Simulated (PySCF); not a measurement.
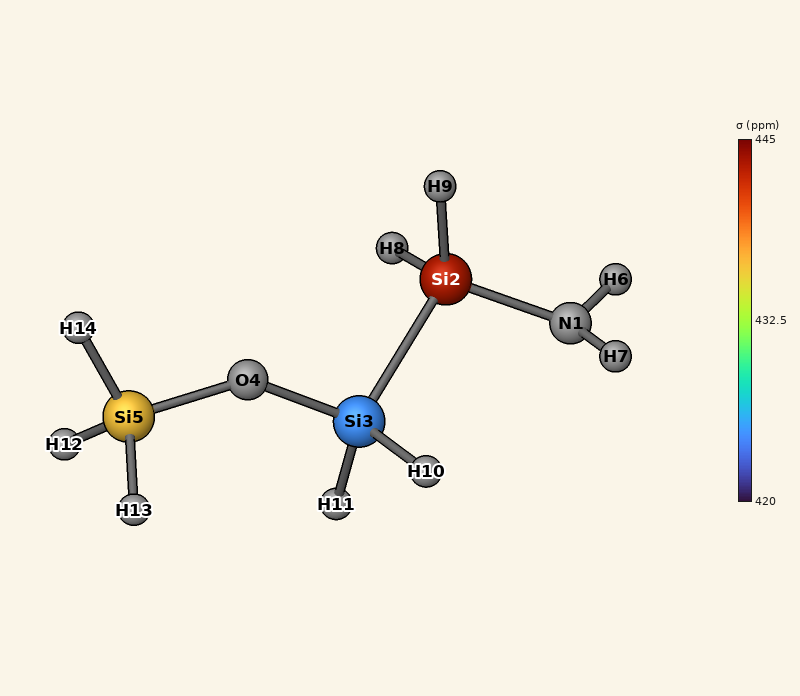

Atoms are coloured by their isotropic NMR shieldings (Si only, the others grey). The computed structure is the end point of a PBE0-D3(BJ)/def2-SVP optimisation. No frequency run is at hand to confirm it as a minimum. Level of theory: GIAO HF/pcSseg-1 NMR shielding, non-relativistic, gas phase (PySCF 2.14.0).

List the isotropic NMR shieldings of the Si atoms.

```csv
atom,σ (ppm)
Si2,443.0
Si3,424.7
Si5,436.3
```

Timing: the HF/pcSseg-1 NMR shielding run behind this (14 atoms in its input) needed 7.8 s of wall time on one thread of Arm Neoverse V1, with a peak memory of 0.93 GiB. The host was shared with other jobs.
